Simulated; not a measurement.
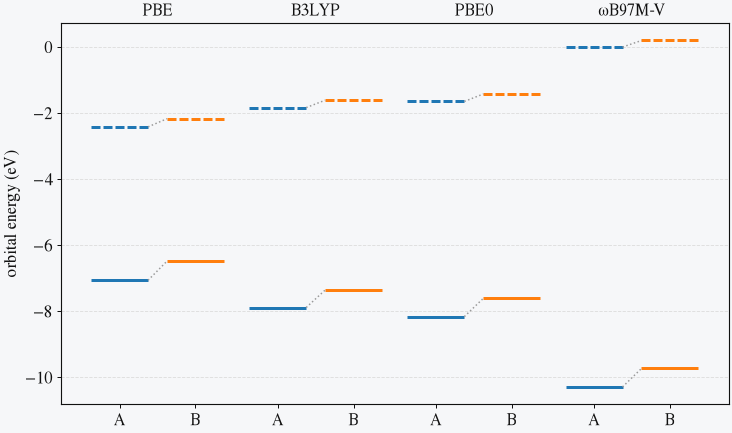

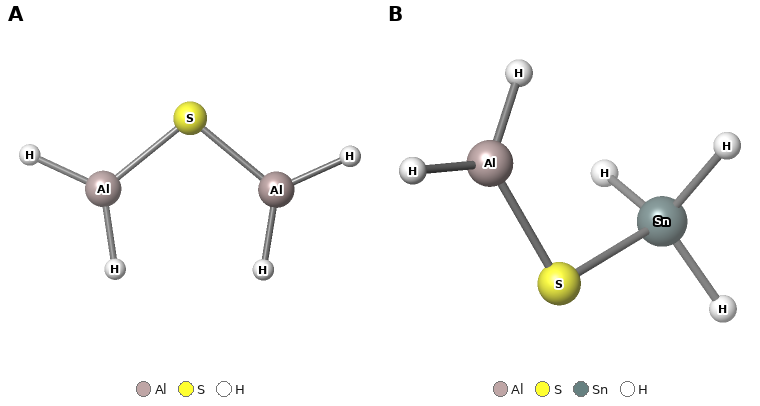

One change: A, Al₂H₄S (SMILES [AlH2][S][AlH2]), becomes B, AlSnH₅S (SMILES [AlH2][S][SnH3]). AlH₂ on S is replaced by SnH₃. HOMO (solid) and LUMO (dashed) computed in def2-TZVPP at PBE0-D4/def2-TZVP geometries, both minima by their frequencies, gas phase. Empty levels above zero depend strongly on the basis.

What does the change do to HOMO and LUMO?

PBE: the HOMO rises by 0.58 eV, the LUMO rises by 0.25 eV, and the separation goes from 4.64 to 4.31 eV. B3LYP: the HOMO rises by 0.53 eV, the LUMO rises by 0.22 eV, and the separation goes from 6.05 to 5.74 eV. PBE0: the HOMO rises by 0.55 eV, the LUMO rises by 0.23 eV, and the separation goes from 6.51 to 6.18 eV. ωB97M-V: the HOMO rises by 0.56 eV, the LUMO rises by 0.20 eV, and the separation goes from 10.29 to 9.93 eV.

Do the functionals agree on the effect?

They agree on the direction for both levels; the HOMO shift lies between 0.53 and 0.58 eV and the LUMO shift between 0.20 and 0.25 eV, while the separations themselves differ by up to 5.6 eV between functionals.

Caveats: core potentials past krypton; spin-orbit coupling is left out, and with Sn it can shift these values.
